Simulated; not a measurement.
# H6O3Si2 (SMILES O[SiH](O)O[SiH3]): what the fields show

```xyz
11

O    -2.0501    0.7225    1.0836
Si   -0.4345    0.6058    0.8933
O     0.2071   -0.7040    1.6415
O    -0.0397    0.4226   -0.6687
Si    0.9774   -0.3800   -1.6743
H    -2.6057    0.0455    0.6938
H     0.0987    1.8675    1.4356
H     0.0742   -0.7920    2.5860
H     2.3734   -0.3101   -1.1719
H     0.8973    0.2679   -3.0062
H     0.5673   -1.8026   -1.7923
```

Geometry: PBE0-D4/def2-TZVP.

All numbers below come from RKS PBE0-D4/def2-TZVPP.

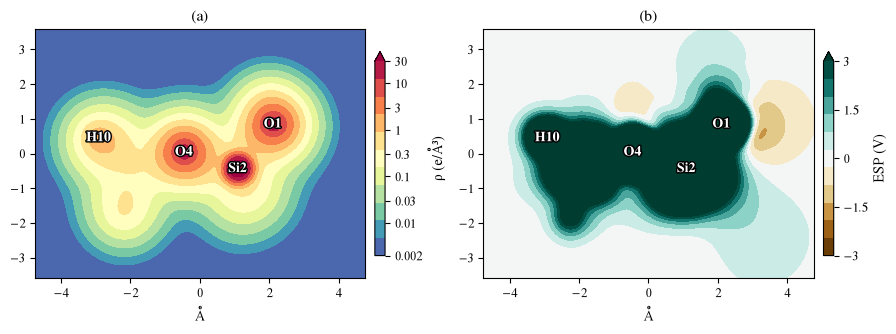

Figure 1. (a) electron density; (b) molecular electrostatic potential on the plane of atoms O1, Si2 and O4.

Q: Interpret the plot.

A:
- The section cuts through O, Si and H sites.
- Si–O (1.62 Å): ρ at the midpoint is about 1.2 e/Å³.
- In this plane, outside the dense part of the molecule, the potential is most negative (−1.4 V) near O1.

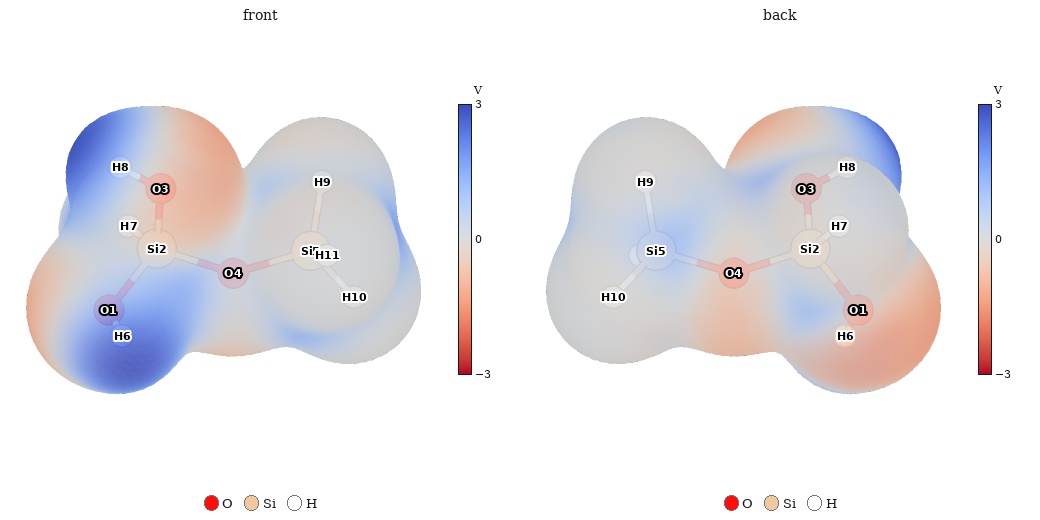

Figure 2. The molecular electrostatic potential painted on the density surface at 0.002 e/bohr³, seen from the front and from behind; the colour scale runs from red (negative) to blue (positive).

Q: Where is the surface potential most negative and most positive?

A: The most negative region (about −1.3 V) lies over O1, the most positive (about +2.7 V) over H6 and H8. O1 is a likely acceptor of a hydrogen bond.

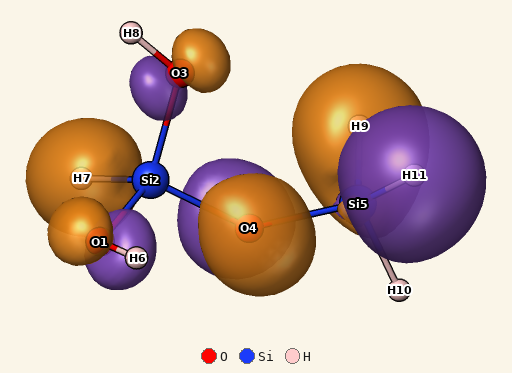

Figure 3. The HOMO at ±0.1 Å⁻³ᐟ² (orange and purple are the two phases), seen at a tilt.

Q: Where does this orbital lie, and at what energy?

A: It lies mainly on O4 (about 30 %), Si5 (about 20 %), H11 (about 15 %), H9 (about 15 %), Si2 (about 5 %) and H7 (about 5 %). Its energy is −8.84 eV.

Time and hardware: the PBE0-D4/def2-TZVPP single point behind this (11 atoms in its input) took 3.7 s of wall time on 4 threads of Arm Neoverse V2. The command was `dft run in.yaml --threads 4 --pin off --events-out ev --progress --plain --max-ram 10444MiB`. The host was shared, so the time is rough. The program was a development build.
